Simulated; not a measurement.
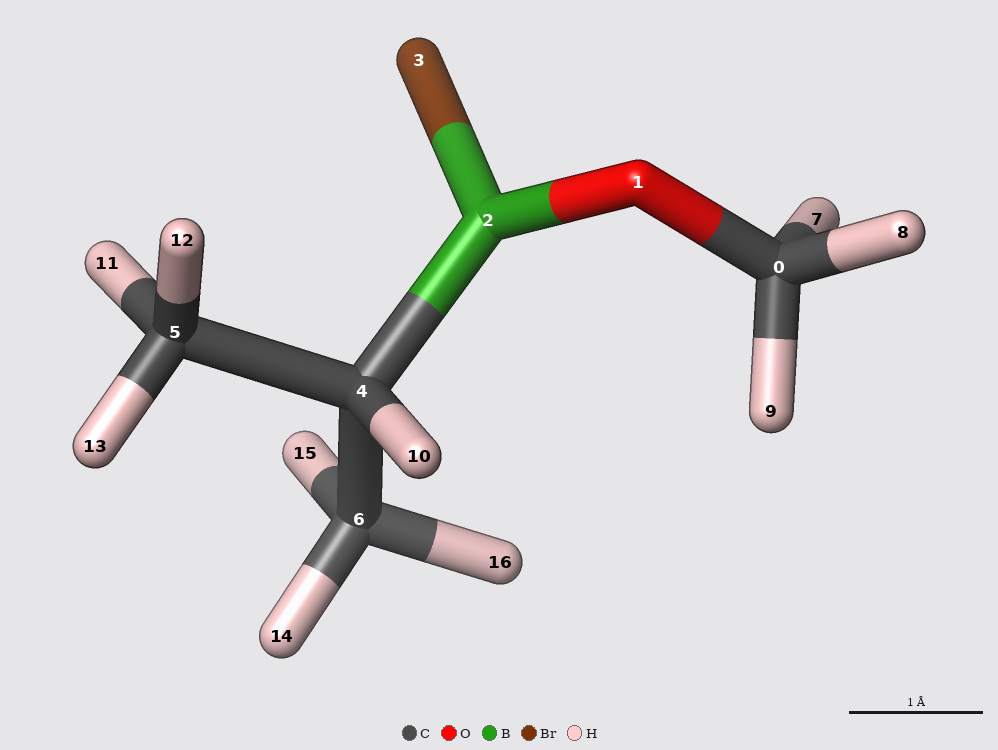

Starting geometry of the run. Atoms are numbered from 0, in the order of the input.

Input file:

```yaml
crystal:
  periodic: [false, false, false]
  atoms:
    - {symbol: C, position_ang: [-2.055000, 1.580500, -0.098300]}
    - {symbol: O, position_ang: [-1.334300, 1.241400, 1.002200]}
    - {symbol: B, position_ang: [-0.727200, -0.050400, 0.697900]}
    - {symbol: Br, position_ang: [-1.563200, -1.737000, 1.218200]}
    - {symbol: C, position_ang: [0.767100, -0.101200, 0.028200]}
    - {symbol: C, position_ang: [1.774300, -0.739400, 0.987700]}
    - {symbol: C, position_ang: [0.750500, -0.813800, -1.300300]}
    - {symbol: H, position_ang: [-2.880500, 0.910900, -0.322400]}
    - {symbol: H, position_ang: [-2.583000, 2.614800, 0.158700]}
    - {symbol: H, position_ang: [-1.469800, 1.778300, -0.992700]}
    - {symbol: H, position_ang: [1.079300, 0.955000, -0.109200]}
    - {symbol: H, position_ang: [1.525200, -1.808900, 1.196400]}
    - {symbol: H, position_ang: [1.762100, -0.185700, 1.942500]}
    - {symbol: H, position_ang: [2.764400, -0.711100, 0.557500]}
    - {symbol: H, position_ang: [1.725800, -0.802800, -1.776300]}
    - {symbol: H, position_ang: [0.428200, -1.844100, -1.160300]}
    - {symbol: H, position_ang: [0.017100, -0.286800, -1.989700]}
basis:
  gaussian: {orbitals: def2-SVP}
hamiltonian: {xc: pbe, dispersion: d4}
relax: {f_tol: 0.03, max_steps: 200}
```

Result (its end):

```
1854 factors; their error is unknown
mean field -77049.72096308 eV, -2831.5250192165 hartree, gradient 2.2e-5 eV, S^2 0.000000; 1 other end points of the search recorded, 0 dependent functions left out
the calculation of the forces begins
reference -77049.72100334 eV, -2831.5250206961 hartree; 41, 41 occupied and 125, 125 virtual orbitals, 1854 factors
Total energy: -77050.12961907 eV, -2831.5400370472 hartree
Atom 0 at    -1.929422     1.728381    -0.135405 Å, force     0.005389    -0.004045    -0.000081 eV/Å
Atom 1 at    -1.901735     0.503659     0.581185 Å, force     0.010622    -0.011022     0.000439 eV/Å
Atom 2 at    -0.844298    -0.332041     0.692639 Å, force    -0.009469     0.016762     0.003844 eV/Å
Atom 3 at    -1.240786    -1.962227     1.696159 Å, force     0.000031     0.000965    -0.001198 eV/Å
Atom 4 at     0.592382    -0.145129     0.045413 Å, force    -0.002925    -0.001349     0.000782 eV/Å
Atom 5 at     1.754101    -0.569718     0.957489 Å, force    -0.008633    -0.001175     0.000776 eV/Å
Atom 6 at     0.620816    -0.917299    -1.293201 Å, force     0.005008    -0.002325    -0.006089 eV/Å
Atom 7 at    -2.610794     1.624338    -1.004962 Å, force     0.001900     0.000163     0.001189 eV/Å
Atom 8 at    -2.331258     2.519820     0.528986 Å, force    -0.001458    -0.001929     0.001464 eV/Å
Atom 9 at    -0.927557     2.036962    -0.499540 Å, force    -0.002214     0.003773    -0.000953 eV/Å
Atom 10 at     0.722717     0.936471    -0.190144 Å, force     0.000621    -0.000406     0.000618 eV/Å
Atom 11 at     1.679518    -1.644894     1.219125 Å, force     0.001987     0.002753     0.002244 eV/Å
Atom 12 at     1.765672    -0.000074     1.909011 Å, force    -0.001061    -0.001184    -0.003735 eV/Å
Atom 13 at     2.731308    -0.408827     0.454966 Å, force    -0.000772    -0.000504    -0.000957 eV/Å
Atom 14 at     1.601182    -0.793799    -1.800656 Å, force     0.000328    -0.000621    -0.001725 eV/Å
Atom 15 at     0.464898    -2.003115    -1.124501 Å, force     0.000023     0.001321    -0.001741 eV/Å
Atom 16 at    -0.165745    -0.572806    -1.996465 Å, force     0.000622    -0.001178     0.005123 eV/Å
Dipole moment:     0.113654     0.527716    -0.354884 e Å
```

Time and hardware: the calculation behind this (17 atoms in its input) needed 36 s on one NVIDIA H100 GPU, with 2 threads (processor not recorded). The GPU was shared with other jobs. The program was a development build.
